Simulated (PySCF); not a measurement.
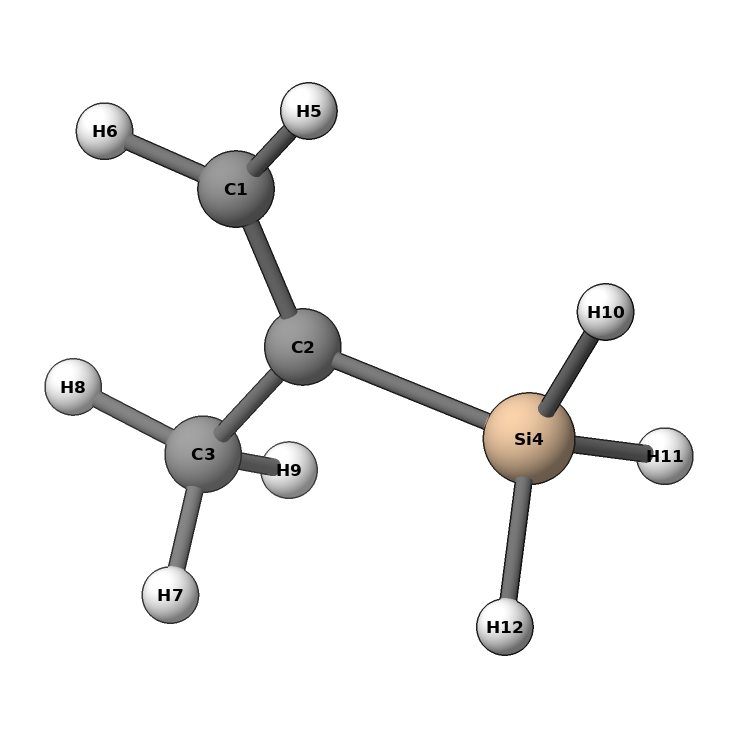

Computed geometry: PBE0-D3(BJ)/def2-SVP optimisation. No frequency run is at hand to confirm it as a minimum. Properties computed with B3LYP/pcJ-1 indirect spin-spin coupling, non-relativistic, gas phase (PySCF 2.14.0). Isotopes: 13C, 1H, 29Si.

Give the spin–spin coupling constants of these pairs, with the number of bonds between them: C2/Si4, Si4/H12, C1/Si4, Si4/H9, Si4/H8.

```
    pair  bonds apart  J (Hz)
 C2, Si4            1   −66.8
Si4, H12            1  −207.1
 C1, Si4            2    −6.5
 Si4, H9            3    −3.0
 Si4, H8            3   −14.8
```

Time and hardware: the B3LYP/pcJ-1 indirect spin-spin coupling run behind this (12 atoms in its input) took 18 s of wall time on one thread of Arm Neoverse V1, with a peak memory of 0.78 GiB. The host was shared with other jobs.
